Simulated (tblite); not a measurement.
# C$_{2}$H$_{8}$AsGa: geometry relaxation

- system: C$_{2}$H$_{8}$AsGa, SMILES C[As](C)[GaH2]
- method: GFN2-xTB geometry optimisation, gas phase (tblite 0.8.0)

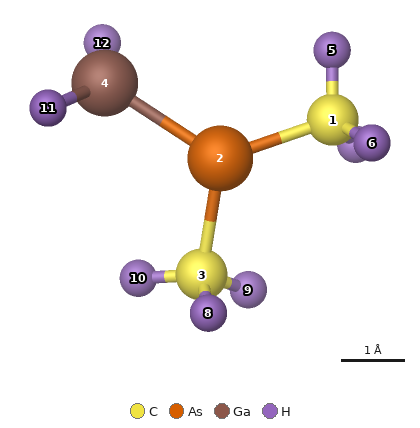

Fig. 1: The structure as given in the input (ball-and-stick view, seen at a tilt; atoms are numbered from 1 in the order of the input). Sticks mark near contacts. Bond lengths as drawn: As–C 1.94 to 1.98 Å, As–Ga 2.23 Å, C–H 1.10 to 1.13 Å and Ga–H 1.55 to 1.57 Å.

Input:
```
{"job": {"xc": "GFN2-xTB", "basis": "xTB", "kind": "relax"}, "charge": 0, "multiplicity": 1}
C     -1.640900     0.967300    -0.366500
As     0.151700     0.226800    -0.330200
C      0.189000    -1.745700    -0.211800
Ga     1.925800     1.129800     0.672200
H     -1.594000     2.033100    -0.033200
H     -2.008500     0.884900    -1.428000
H     -2.297400     0.401500     0.320800
H      0.320600    -2.117900    -1.241000
H     -0.772000    -2.076000     0.236900
H      1.026500    -2.029100     0.458900
H      3.127700     0.912600    -0.274600
H      1.572600     1.412100     2.170500
```

The first line tells a small driver script what to run in tblite; the rest is the geometry in Å.

Hardware: 1 CPU thread, shared host.

Launch command:
```bash
OMP_NUM_THREADS=1 python <driver script> task.json out
```

What the program printed:
```
step      E/eV     max force
  0    -321.37618    3.072
  1    -321.62154    2.927
  2    -322.21074    1.628
  3    -322.40368    1.591
  4    -322.59382    0.996
  5    -322.65993    0.733
  6    -322.75174    0.896
  7    -322.82934    1.009
  8    -322.90408    0.833
  9    -322.96061    0.828
 10    -323.00877    0.572
 11    -323.04941    0.581
 12    -323.06977    0.415
 13    -323.08244    0.387
 14    -323.09448    0.355
 15    -323.10385    0.288
 16    -323.11127    0.204
 17    -323.11698    0.274
 18    -323.12395    0.279
 19    -323.13444    0.288
 20    -323.14733    0.295
 21    -323.15806    0.279
 22    -323.16609    0.246
 23    -323.17389    0.209
 24    -323.18229    0.263
 25    -323.19096    0.266
 26    -323.19936    0.225
 27    -323.20628    0.189
 28    -323.21118    0.195
 29    -323.21472    0.156
 30    -323.21709    0.118
 31    -323.21914    0.127
 32    -323.22173    0.178
 33    -323.22538    0.189
 34    -323.23024    0.228
 35    -323.23652    0.224
 36    -323.24520    0.283
 37    -323.25882    0.507
 38    -323.27473    0.466
 39    -323.29382    0.380
 40    -323.30069    0.323
 41    -323.30581    0.268
 42    -323.31055    0.249
 43    -323.32170    0.265
 44    -323.32953    0.260
 45    -323.33903    0.221
 46    -323.34380    0.118
 47    -323.34605    0.104
 48    -323.34729    0.092
 49    -323.34905    0.102
 50    -323.35189    0.110
 51    -323.35423    0.119
 52    -323.35578    0.112
 53    -323.35750    0.103
 54    -323.35956    0.133
 55    -323.36216    0.135
 56    -323.36455    0.116
 57    -323.36615    0.095
 58    -323.36718    0.105
 59    -323.36844    0.125
 60    -323.37063    0.138
 61    -323.37381    0.184
 62    -323.37685    0.202
 63    -323.37959    0.155
 64    -323.38203    0.153
 65    -323.38601    0.143
 66    -323.38961    0.147
 67    -323.39346    0.131
 68    -323.39618    0.187
 69    -323.39800    0.165
 70    -323.40009    0.125
 71    -323.40151    0.098
 72    -323.40261    0.048
 73    -323.40313    0.045
 74    -323.40375    0.050
 75    -323.40418    0.043
 76    -323.40460    0.063
 77    -323.40496    0.056
 78    -323.40539    0.056
 79    -323.40574    0.055
 80    -323.40653    0.064
 81    -323.40772    0.091
 82    -323.40911    0.105
 83    -323.41026    0.121
 84    -323.41133    0.091
 85    -323.41241    0.082
 86    -323.41382    0.081
 87    -323.41549    0.090
 88    -323.41702    0.112
 89    -323.41815    0.092
 90    -323.41897    0.100
 91    -323.41973    0.077
 92    -323.42054    0.083
 93    -323.42140    0.063
 94    -323.42200    0.062
 95    -323.42252    0.053
 96    -323.42300    0.046
 97    -323.42346    0.063
 98    -323.42389    0.052
 99    -323.42446    0.059
100    -323.42525    0.072
101    -323.42572    0.071
102    -323.42634    0.055
103    -323.42679    0.061
104    -323.42730    0.053
105    -323.42789    0.053
106    -323.42858    0.061
107    -323.42914    0.067
108    -323.43003    0.088
109    -323.43123    0.090
110    -323.43397    0.146
111    -323.43581    0.110
112    -323.43768    0.133
113    -323.43994    0.177
114    -323.44177    0.144
115    -323.44356    0.091
116    -323.44605    0.113
117    -323.44768    0.127
118    -323.44989    0.142
119    -323.45153    0.106
120    -323.45284    0.077
121    -323.45337    0.058
122    -323.45381    0.050
123    -323.45417    0.047
124    -323.45446    0.035
125    -323.45467    0.024
126    -323.45482    0.022
127    -323.45493    0.025
128    -323.45502    0.026
129    -323.45512    0.032
130    -323.45520    0.025
131    -323.45528    0.020
132    -323.45533    0.019
133    -323.45538    0.023
134    -323.45545    0.029
135    -323.45557    0.030
136    -323.45575    0.036
137    -323.45602    0.055
138    -323.45636    0.066
139    -323.45672    0.062
140    -323.45700    0.038
141    -323.45714    0.027
142    -323.45723    0.022
143    -323.45731    0.031
144    -323.45738    0.022
145    -323.45743    0.012
146    -323.45746    0.010
147    -323.45748    0.013
148    -323.45749    0.013
149    -323.45750    0.008
150    -323.45751    0.007
151    -323.45752    0.005
152    -323.45752    0.004
153    -323.45752    0.004
154    -323.45752    0.004
155    -323.45753    0.004
156    -323.45753    0.004
157    -323.45753    0.004
158    -323.45753    0.003
159    -323.45753    0.004
160    -323.45753    0.003
161    -323.45753    0.004
162    -323.45754    0.004
163    -323.45754    0.002
```

Trajectory as extended XYZ (Å, eV, eV/Å), 12 frames, from step=0 to step=163:
```
12
Properties=species:S:1:pos:R:3:forces:R:3 step=0 energy=-321.37618
C    -1.6409    0.9673   -0.3665   -1.1080   0.0930   0.2650
As    0.1517    0.2268   -0.3302    0.2910  -0.2190  -3.0500
C     0.1890   -1.7457   -0.2118   -0.4880  -0.1780   0.6970
Ga    1.9258    1.1298    0.6722    0.1230   0.0220   1.1700
H    -1.5940    2.0331   -0.0332   -0.1570  -0.7710  -0.3900
H    -2.0085    0.8849   -1.4280    0.0090   0.2350   1.0850
H    -2.2974    0.4015    0.3208   -0.0340   0.4270  -0.4010
H     0.3206   -2.1179   -1.2410   -0.1020  -0.2420   0.6130
H    -0.7720   -2.0760    0.2369    0.6190  -0.1710  -0.3570
H     1.0265   -2.0291    0.4589   -0.4900  -0.0710  -0.5740
H     3.1277    0.9126   -0.2746    0.4030   0.2060   0.1480
H     1.5726    1.4121    2.1705    0.9350   0.6680   0.7930
12
Properties=species:S:1:pos:R:3:forces:R:3 step=14 energy=-323.09448
C    -1.6570    0.9087   -0.4234   -0.0790   0.0270   0.0560
As    0.1489    0.1858   -0.9460    0.1440   0.1290   0.0140
C     0.1285   -1.7197   -0.2913   -0.0520  -0.0130   0.0880
Ga    1.7589    1.0474    0.7813   -0.1820  -0.0550  -0.3000
H    -1.5404    1.9344   -0.0537    0.0060  -0.1980  -0.0440
H    -2.3044    0.9584   -1.3102    0.1740  -0.1140   0.2240
H    -2.1596    0.3160    0.3451    0.1360   0.0460  -0.0990
H     0.2516   -2.4000   -1.1385   -0.1070   0.1060   0.0440
H    -0.7993   -1.9696    0.2247    0.0540   0.0600  -0.0380
H     0.9662   -1.8959    0.3882   -0.0840   0.0180  -0.0570
H     3.2394    1.0506    0.1011    0.0730   0.0010   0.1080
H     1.9684    1.5831    2.2968   -0.0840  -0.0070   0.0050
12
Properties=species:S:1:pos:R:3:forces:R:3 step=29 energy=-323.21472
C    -1.5462    0.8423   -0.3856    0.1060   0.0570  -0.0030
As    0.2048    0.2055   -1.1107   -0.0240   0.0040  -0.0400
C     0.0782   -1.6368   -0.3279    0.0720   0.0000  -0.0280
Ga    1.7666    1.0803    0.6072   -0.0170  -0.0620   0.0310
H    -1.4910    1.8663   -0.0276    0.0580   0.1450  -0.0040
H    -2.3014    0.8048   -1.1689   -0.0530  -0.0440  -0.0100
H    -1.8581    0.2088    0.4380   -0.0710  -0.0010   0.0870
H     0.0663   -2.3825   -1.1210   -0.0400  -0.0310  -0.0420
H    -0.8383   -1.7230    0.2473   -0.0440  -0.0810   0.0240
H     0.9157   -1.8614    0.3276    0.1120  -0.0290   0.0120
H     3.3734    1.0467    0.3326   -0.0370   0.0150   0.0240
H     1.6311    1.5482    2.1629   -0.0630   0.0280  -0.0510
12
Properties=species:S:1:pos:R:3:forces:R:3 step=44 energy=-323.32953
C    -1.3818    0.9081   -0.2832   -0.1520  -0.0580   0.1750
As    0.1666    0.1231   -1.2506    0.1050  -0.1970   0.1330
C     0.1021   -1.7242   -0.4253   -0.0860   0.0430   0.0430
Ga    1.6676    0.9930    0.4994   -0.0200   0.0680  -0.0090
H    -1.2591    1.9896   -0.2075    0.0000   0.0330  -0.0610
H    -2.3053    0.7080   -0.8290   -0.0030   0.0200   0.0200
H    -1.4996    0.5157    0.7351    0.1600   0.0270  -0.1870
H    -0.1364   -2.4658   -1.1930    0.0140   0.0640   0.1170
H    -0.6672   -1.7655    0.3540    0.1740   0.0080  -0.1710
H     1.0656   -1.9869    0.0228   -0.1260  -0.0250  -0.1260
H     3.2814    1.0649    0.7359   -0.0920  -0.0320  -0.0120
H     0.9672    1.6394    1.8154    0.0270   0.0500   0.0790
12
Properties=species:S:1:pos:R:3:forces:R:3 step=59 energy=-323.36844
C    -1.3293    0.9043   -0.2788    0.0110  -0.0620  -0.0150
As    0.2127    0.0983   -1.2464   -0.0740  -0.0250   0.0070
C     0.0959   -1.7444   -0.4640   -0.0250  -0.0160  -0.0090
Ga    1.5810    1.0140    0.5647    0.0550   0.0300  -0.0170
H    -1.2355    1.9880   -0.3420   -0.0710   0.1020  -0.0160
H    -2.2894    0.6144   -0.7014   -0.0180  -0.0270  -0.0480
H    -1.3116    0.6241    0.7766   -0.0110   0.0060   0.0200
H    -0.2835   -2.4478   -1.2061   -0.0410   0.0180   0.0080
H    -0.5637   -1.7638    0.4023    0.0050   0.0230  -0.0020
H     1.0816   -2.0883   -0.1565    0.0730  -0.0560  -0.0170
H     3.1768    1.0354    0.8089    0.0660   0.0080   0.0660
H     0.8660    1.7650    1.8167    0.0280   0.0000   0.0230
12
Properties=species:S:1:pos:R:3:forces:R:3 step=74 energy=-323.40375
C    -1.3310    0.8709   -0.3068    0.0010   0.0190   0.0120
As    0.2834    0.1277   -1.1966   -0.0070   0.0320   0.0020
C     0.0752   -1.7309   -0.4939    0.0290   0.0270   0.0290
Ga    1.6536    1.0384    0.6501   -0.0250  -0.0220  -0.0030
H    -1.4373    1.9290   -0.5502   -0.0080  -0.0100  -0.0200
H    -2.2260    0.3481   -0.6425   -0.0170   0.0130  -0.0370
H    -1.2647    0.7771    0.7806    0.0220   0.0040   0.0050
H    -0.5910   -2.2853   -1.1553   -0.0190  -0.0250   0.0040
H    -0.3519   -1.7308    0.5069   -0.0140   0.0090   0.0470
H     1.0314   -2.2511   -0.4660    0.0390  -0.0020  -0.0310
H     3.2392    1.0258    1.0024   -0.0010  -0.0020  -0.0110
H     0.9203    1.8804    1.8452   -0.0010  -0.0430   0.0030
12
Properties=species:S:1:pos:R:3:forces:R:3 step=88 energy=-323.41702
C    -1.3703    0.8972   -0.3544   -0.0640   0.0300  -0.0090
As    0.2534    0.1443   -1.2133   -0.0110   0.0380  -0.0560
C     0.1026   -1.6925   -0.4473    0.0230  -0.0590  -0.0090
Ga    1.6433    0.9977    0.6345   -0.0470   0.0030   0.0350
H    -1.4667    1.9549   -0.6071    0.0030  -0.0200  -0.0120
H    -2.2657    0.3827   -0.7120    0.0710   0.0250   0.0510
H    -1.3200    0.8109    0.7346   -0.0060  -0.0230  -0.0110
H    -0.6054   -2.2882   -1.0313    0.0630   0.0640   0.0670
H    -0.2228   -1.6799    0.5928   -0.0410   0.0310  -0.0110
H     1.0787   -2.1767   -0.4964   -0.0180  -0.0750  -0.0210
H     3.2381    1.0011    0.9135    0.0260   0.0180  -0.0010
H     0.9361    1.6480    1.9605    0.0000  -0.0320  -0.0240
12
Properties=species:S:1:pos:R:3:forces:R:3 step=103 energy=-323.42679
C    -1.3585    0.9056   -0.3872   -0.0030   0.0140   0.0320
As    0.2601    0.1663   -1.2691   -0.0030  -0.0430  -0.0110
C     0.1223   -1.6434   -0.4252   -0.0220  -0.0060   0.0330
Ga    1.6391    0.9623    0.6044    0.0060   0.0410   0.0450
H    -1.5151    1.9461   -0.6748    0.0250  -0.0070  -0.0190
H    -2.2439    0.3398   -0.6782    0.0160  -0.0120  -0.0100
H    -1.2572    0.8588    0.7017   -0.0080   0.0060   0.0040
H    -0.6929   -2.2054   -0.8828    0.0090  -0.0090  -0.0220
H    -0.0778   -1.5616    0.6444   -0.0240   0.0070   0.0060
H     1.0467   -2.2063   -0.5621   -0.0150   0.0090  -0.0350
H     3.2260    1.0506    0.9241    0.0100   0.0330  -0.0150
H     0.8522    1.3865    1.9788    0.0100  -0.0310  -0.0080
12
Properties=species:S:1:pos:R:3:forces:R:3 step=118 energy=-323.44989
C    -1.3378    0.9287   -0.4312    0.0930  -0.0540   0.0200
As    0.2886    0.1491   -1.2876   -0.0430   0.0010   0.1350
C     0.0823   -1.6140   -0.3733   -0.0020   0.0630   0.0570
Ga    1.6889    0.9198    0.5936   -0.0690  -0.0030  -0.0610
H    -1.4938    1.9588   -0.7533   -0.0070  -0.0220   0.0090
H    -2.2033    0.3360   -0.7301   -0.0230   0.0560   0.0160
H    -1.2612    0.9024    0.6634    0.0330  -0.0110  -0.1210
H    -0.7860   -2.1353   -0.7763    0.0100  -0.0370  -0.0080
H    -0.0656   -1.4805    0.7024   -0.0180   0.0500  -0.0290
H     0.9644   -2.2355   -0.5210    0.0150  -0.0520  -0.0700
H     3.1772    1.5103    0.8439   -0.0010   0.0120   0.0020
H     0.9475    0.7593    2.0435    0.0100  -0.0030   0.0480
12
Properties=species:S:1:pos:R:3:forces:R:3 step=133 energy=-323.45538
C    -1.3241    0.9344   -0.4465    0.0050   0.0040   0.0080
As    0.2928    0.1304   -1.2853    0.0030  -0.0130   0.0110
C     0.0743   -1.6234   -0.3649    0.0110   0.0200   0.0040
Ga    1.6716    0.9161    0.5994    0.0100   0.0000  -0.0100
H    -1.4588    1.9674   -0.7688    0.0080   0.0060   0.0030
H    -2.2094    0.3693   -0.7391   -0.0070   0.0010  -0.0100
H    -1.2444    0.9100    0.6441   -0.0060  -0.0170   0.0010
H    -0.8013   -2.1431   -0.7544   -0.0120  -0.0010  -0.0030
H    -0.0615   -1.4735    0.7092    0.0000   0.0000   0.0140
H     0.9463   -2.2585   -0.5250    0.0020  -0.0060  -0.0130
H     3.1076    1.6356    0.8315   -0.0050   0.0040  -0.0010
H     1.0081    0.6344    2.0737   -0.0090   0.0040  -0.0040
12
Properties=species:S:1:pos:R:3:forces:R:3 step=148 energy=-323.45749
C    -1.3166    0.9290   -0.4532   -0.0070   0.0020   0.0020
As    0.2981    0.1145   -1.2856    0.0030   0.0000  -0.0040
C     0.0733   -1.6290   -0.3521   -0.0050  -0.0120  -0.0030
Ga    1.6707    0.9227    0.5920   -0.0050   0.0060  -0.0020
H    -1.4036    1.9835   -0.7178    0.0050  -0.0010   0.0000
H    -2.2124    0.4162   -0.8056    0.0020   0.0000   0.0020
H    -1.2723    0.8376    0.6356    0.0000   0.0010   0.0000
H    -0.8326   -2.1243   -0.7039   -0.0020   0.0040   0.0010
H    -0.0139   -1.4762    0.7274    0.0030  -0.0020  -0.0030
H     0.9184   -2.2894   -0.5508    0.0030   0.0030   0.0040
H     3.0734    1.7029    0.8227    0.0040   0.0000   0.0010
H     1.0186    0.6117    2.0653   -0.0010  -0.0010   0.0030
12
Properties=species:S:1:pos:R:3:forces:R:3 step=163 energy=-323.45754
C    -1.3152    0.9287   -0.4517    0.0020  -0.0010   0.0000
As    0.2986    0.1132   -1.2856   -0.0020   0.0000   0.0000
C     0.0735   -1.6320   -0.3540    0.0000   0.0020  -0.0010
Ga    1.6679    0.9265    0.5922    0.0000   0.0000   0.0000
H    -1.3999    1.9833   -0.7165    0.0000   0.0000   0.0000
H    -2.2122    0.4172   -0.8027    0.0000  -0.0010  -0.0010
H    -1.2697    0.8377    0.6372    0.0000   0.0000   0.0010
H    -0.8340   -2.1245   -0.7052   -0.0010  -0.0010   0.0010
H    -0.0114   -1.4808    0.7258    0.0000   0.0000   0.0000
H     0.9178   -2.2927   -0.5546    0.0010   0.0000   0.0000
H     3.0752    1.6992    0.8238    0.0000   0.0000   0.0000
H     1.0106    0.6235    2.0653    0.0000   0.0000   0.0010
```

Summary:

- outcome: converged
- total energy: −323.4575 eV
- wall time: 0.74 s
- peak memory: 0.18 GiB

Hardware used: one thread of Intel Xeon Platinum 8488C. The machine was shared with other jobs.
